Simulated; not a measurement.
## Electronic structure of CH$_{3}$NOSi (SMILES N=C1O[SiH2]1) in real space

Input file:

```
crystal:
  periodic: [false, false, false]
  atoms:
    - { symbol: "N", position_ang: [-1.07779, -1.53191, -0.41321] }
    - { symbol: C, position_ang: [-0.29678, -0.63637, -0.05794] }
    - { symbol: O, position_ang: [0.76856, -0.65524, 0.75135] }
    - { symbol: Si, position_ang: [0.5733, 0.97203, 0.17818] }
    - { symbol: H, position_ang: [-1.82191, -1.25961, -1.04523] }
    - { symbol: H, position_ang: [0.17754, 1.81496, 1.2843] }
    - { symbol: H, position_ang: [1.67708, 1.29614, -0.69745] }
basis:
  gaussian: { orbitals: cc-pVDZ }
hamiltonian:
  xc: b3lyp
relax:
  f_tol: 0.015
  max_steps: 40
output:
  orbitals: {}
```

Run with:

```sh
dft run input.yaml --threads 1 --pin off --max-ram 2048MiB --backend cpu --events-out ev --progress --plain --runs-dir out
```

The fields are those of the relaxed geometry.

Theory: RKS B3LYP/cc-pVDZ.

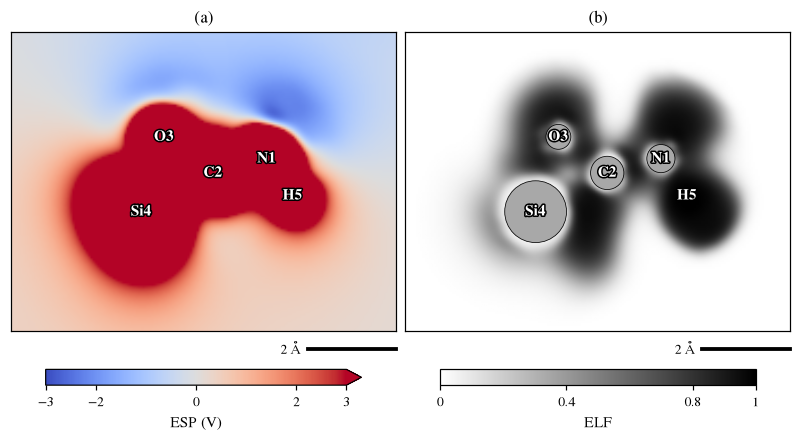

Figure 1. (a) electrostatic potential; (b) electron localisation function on the plane of atoms O3, C2 and Si4. Grey discs cover the atomic cores in the ELF map.

Describe what can be read from this map.

Answer.
- Atoms in the plane: N, C, O, Si and H.
- C–N (1.26 Å): the ELF peaks at about 0.90 between the atoms; a short, multiple covalent bond.
- C–O (1.37 Å): the ELF peaks at about 0.85 between the atoms, as expected for a polar covalent bond.
- Si–O (1.77 Å): the ELF peaks at about 0.80 in the valence shell of O, 0.6 Å from its nucleus, and is about 0.55 at the midpoint.
- C–Si (1.84 Å): the ELF peaks at about 0.80 between the atoms, as expected for localised, covalent bonding.
- N–H (1.03 Å): the ELF climbs to about 1 towards the hydrogen, as it does in any bond to H: an ordinary covalent bond to hydrogen.
- The ELF also peaks beside N1 and O3, away from the bonds: lone-pair regions.
- In this plane, outside the dense part of the molecule, the potential is most negative (−2.5 V) near N1.

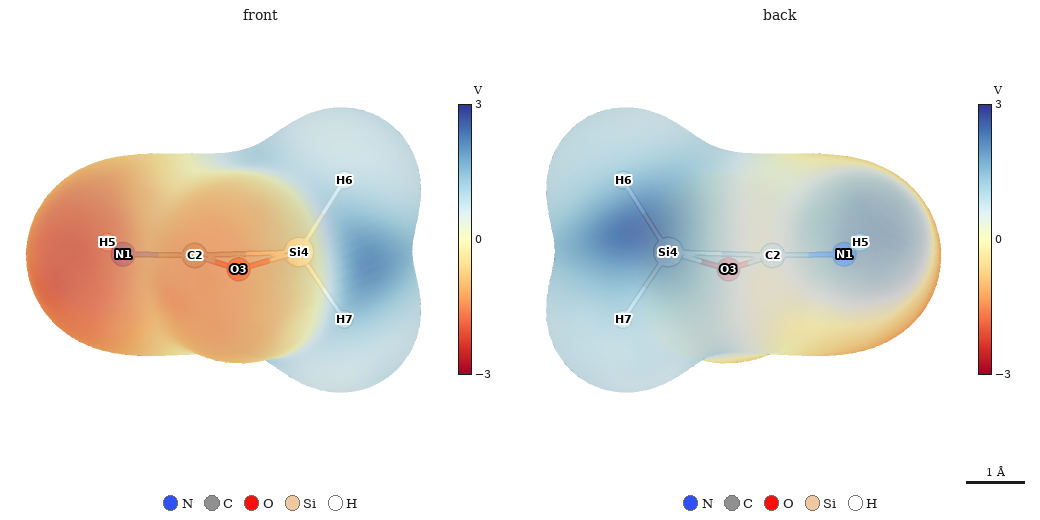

Figure 2. The molecular electrostatic potential painted on the density surface at 0.002 e/bohr³, seen from the front and from behind; red is negative and blue positive.

Describe the electrostatic potential map.

Answer. The most negative region (about −2.0 V, or −46 kcal/mol for a unit charge) lies over N1, the most positive (about +2.4 V, or +55 kcal/mol for a unit charge) over Si4. N1 is a likely acceptor of a hydrogen bond.

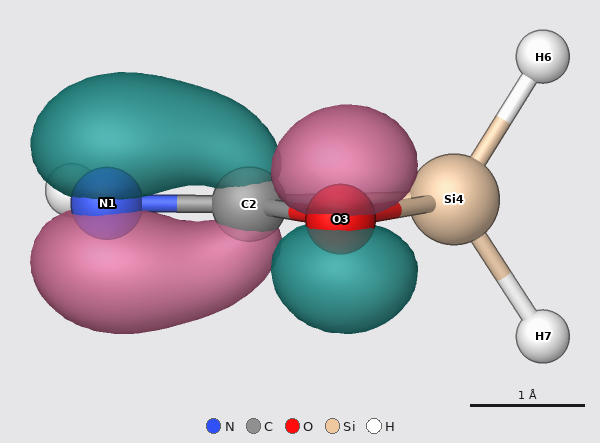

Figure 3. The HOMO−1 at ±0.2 Å⁻³ᐟ² (teal and pink are the two phases), seen across its widest extent.

What is the character of this orbital?

Answer. It lies mainly on N1 (about 45 %), O3 (about 35 %) and C2 (about 15 %); largely a combination of lone pairs on N1 and O3. Its energy is −7.60 eV.

Cost: the B3LYP/cc-pVDZ relaxation behind this (7 atoms in its input) took 21 s (wall time) on one thread of Arm Neoverse V2, with a peak memory of 0.14 GiB. The host was shared with other jobs. The program was a development build.
